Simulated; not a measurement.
System: BaSrTi₂O₆, space group P4/mmm (No. 123) (cell built by us, not taken from a database).

Starting cell:
```
CELL_PARAMETERS angstrom
3.95130 0.00000 0.00000
0.00000 3.95130 0.00000
0.00000 0.00000 7.89928
ATOMIC_POSITIONS crystal
Ba 0.00000 0.00000 0.00000
Ti 0.50000 0.50000 0.25505
O 0.00000 0.50000 0.25831
O 0.50000 0.00000 0.25831
O 0.50000 0.50000 0.00000
Sr 0.00000 0.00000 0.50000
Ti 0.50000 0.50000 0.74495
O 0.00000 0.50000 0.74169
O 0.50000 0.00000 0.74169
O 0.50000 0.50000 0.50000
```

Method: Born effective charges by linear response at the zone centre, in units of the proton charge, Cartesian axes of the given cell; DFT, r2SCAN, plane waves, PAW. Level: r2SCAN, no spin polarisation.

periodic directions 3; potentials PAW; wave cutoff 500 eV; k mesh 6×6×4.

Predict the mean Born effective charge of each atom. The cases: Ba; Ti 1; O 1; O 2; O 3; Sr; Ti 2; O 4; O 5; O 6.

Ti 1 and Ti 2 share the largest size, 7.17 e, and the charges add up to 0.00 e. O 6 is the most anisotropic: its diagonal components run from −5.96 to −1.95 e.

| atom | mean Born effective charge (e) | Born charge xx (e) | Born charge zz (e) |
| --- | --- | --- | --- |
| Ba | 2.7 | 2.758 | 2.709 |
| Ti 1 | 7.2 | 7.165 | 7.191 |
| O 1 | −3.3 | −5.682 | −2.053 |
| O 2 | −3.3 | −2.053 | −2.053 |
| O 3 | −3.3 | −2.180 | −5.466 |
| Sr | 2.5 | 2.511 | 2.549 |
| Ti 2 | 7.2 | 7.165 | 7.191 |
| O 4 | −3.3 | −5.682 | −2.053 |
| O 5 | −3.3 | −2.053 | −2.053 |
| O 6 | −3.3 | −1.947 | −5.964 |

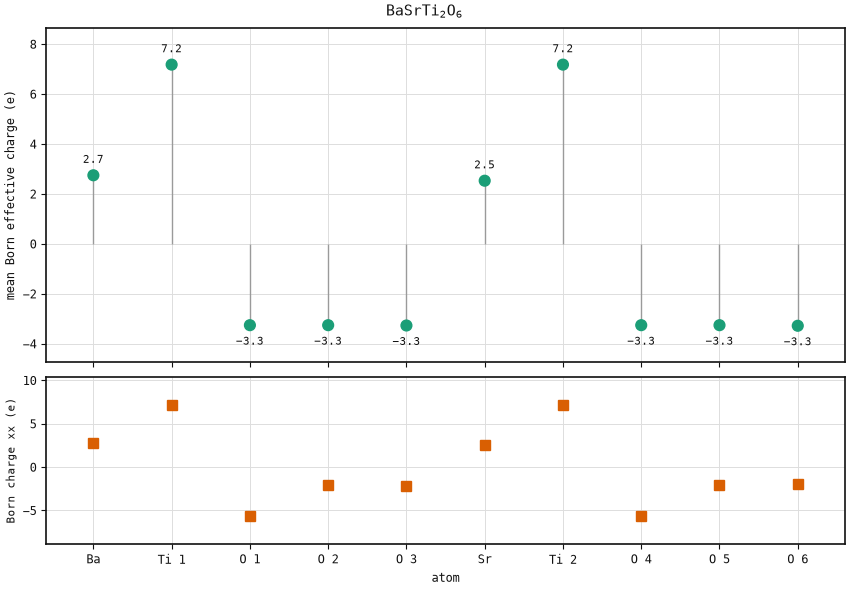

Caveats: empty bands loosely converged; reference bands not vouched for.

The run behind this (10 atoms in its input) took 76 s on one NVIDIA H100 GPU, with 2 threads of AMD EPYC 7R13 (Zen 3). The host was shared with other jobs. The program was a development build.
